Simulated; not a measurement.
# Structure of SrHfO₃

SrHfO₃ in the tetragonal space group I4/mcm, a = 5.656 Å and c = 16.427 Å. This is the relaxed structure, by LDA.

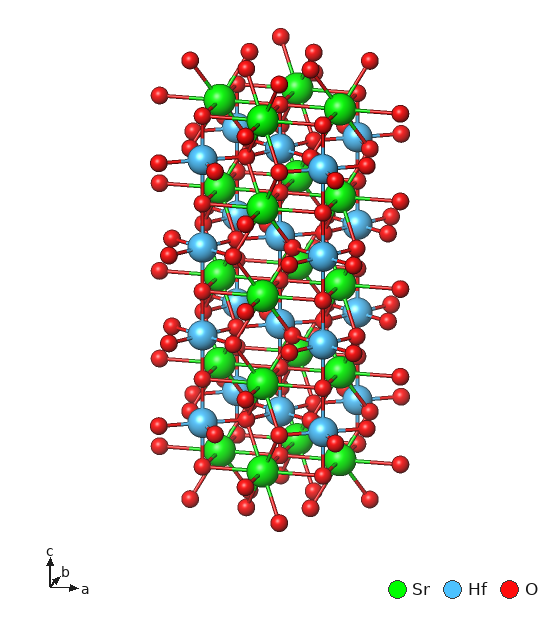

Atoms beyond the cell are drawn where they complete the neighbours of those inside.

## Exercises

1. How many O atoms surround each Sr, and how far away?
2. By how many O atoms is Hf surrounded, and in which shape?

## Answers

1. Eight O, 2.56–2.83 Å away.
2. Six O, at the corners of an octahedron, 2.05–2.06 Å away.

This arrangement was built for the calculation; it isn't taken from a measured crystal.

Cost of the run (cell relaxation, LDA, SrHfO3, 20 atoms, k-mesh 6×6×6, cutoff 420 eV): 30 s of wall time on 8 threads of Arm Neoverse V2, shared host.
